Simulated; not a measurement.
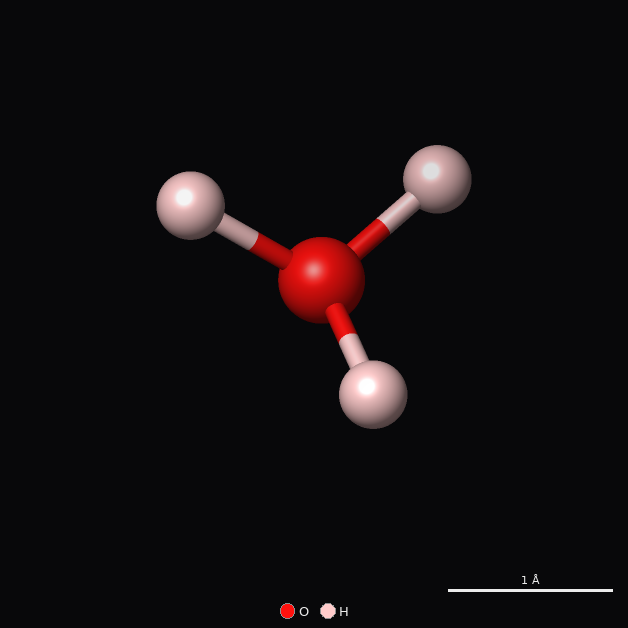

The picture shows a molecular structure as a ball-and-stick model. Every bond is drawn as one stick, whatever its order.

Charge +1, singlet. The computed structure is the end point of a PBE0-D4/def2-TZVP optimisation. No frequency run is at hand to confirm it as a minimum.

Q: What is the molecular formula?

A: H₃O⁺, 4 atoms: 3 hydrogen and 1 oxygen.

Q: Which point group does it belong to?

A: C3v.

Q: How many atoms are distinct by symmetry?

A: 2: 1 O, 3 H.

Q: Count the bonded pairs by element.

A: 3 O–H. Sticks follow a distance rule.

The PBE0-D4/def2-TZVP relaxation behind this (4 atoms in its input) took 1.6 s on 2 threads of Arm Neoverse V1. The host was shared, and the program was a development build.
